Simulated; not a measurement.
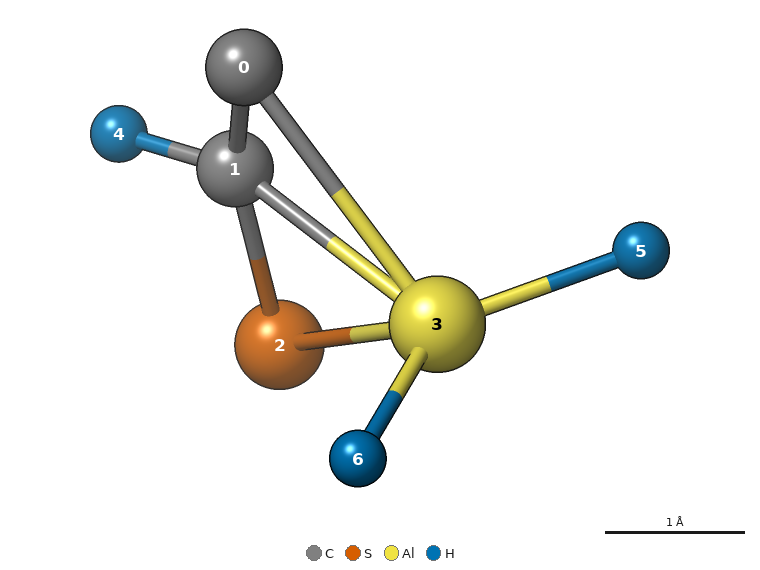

The picture shows the input geometry. Atoms are numbered from 0, in the order of the input.

Input file:

```yaml
crystal:
  periodic: [false, false, false]
  atoms:
    - {symbol: C, position_ang: [0.815800, 0.758654, 0.794146]}
    - {symbol: C, position_ang: [0.750823, -0.469031, 0.840163]}
    - {symbol: S, position_ang: [0.268466, -2.010719, 0.472925]}
    - {symbol: Al, position_ang: [-0.680568, -0.207928, -0.702318]}
    - {symbol: H, position_ang: [1.550175, -0.861422, 1.415199]}
    - {symbol: H, position_ang: [-2.128135, 0.160175, -0.203001]}
    - {symbol: H, position_ang: [-0.071231, -0.021393, -2.142488]}
basis:
  gaussian: {orbitals: def2-SVP}
hamiltonian: {xc: pbe, dispersion: d4}
relax: {f_tol: 0.03, max_steps: 250}
```

It was started with:

```sh
dft run in.yaml --threads 2 --pin off --events-out ev --progress --plain --max-ram 4352MiB
```

Output (its end):

```
mean field -19534.51872173 eV, -717.8803220510 hartree, gradient 2.0e-5 eV, S^2 0.000000; 1 other end points of the search recorded, 0 dependent functions left out
the calculation of the forces begins
reference -19534.51875556 eV, -717.8803232944 hartree; 22, 22 occupied and 57, 57 virtual orbitals, 888 factors
Total energy: -19534.68651940 eV, -717.8864885018 hartree
Atom 0 at    -0.061202     0.680686     0.752044 Å, force    -0.016812     0.018411    -0.010873 eV/Å
Atom 1 at     0.585828    -0.497267     0.966716 Å, force     0.015580    -0.022744     0.010090 eV/Å
Atom 2 at     0.128381    -2.284316     0.342279 Å, force     0.000964    -0.003661    -0.002080 eV/Å
Atom 3 at    -0.280165    -0.593367    -0.933084 Å, force    -0.002713     0.006305    -0.004192 eV/Å
Atom 4 at     1.589370    -0.542570     1.429647 Å, force     0.000149     0.000931    -0.000067 eV/Å
Atom 5 at    -1.131209     0.687894     0.351307 Å, force     0.002095     0.003780     0.000779 eV/Å
Atom 6 at    -0.325672    -0.102724    -2.434283 Å, force     0.000738    -0.003022     0.006343 eV/Å
Dipole moment:    -0.121385    -0.116161    -0.367452 e Å
```

The run behind this (7 atoms in its input) took 21 s on 2 threads of Arm Neoverse V2. The host was shared, so the time is rough. The program was a development build.
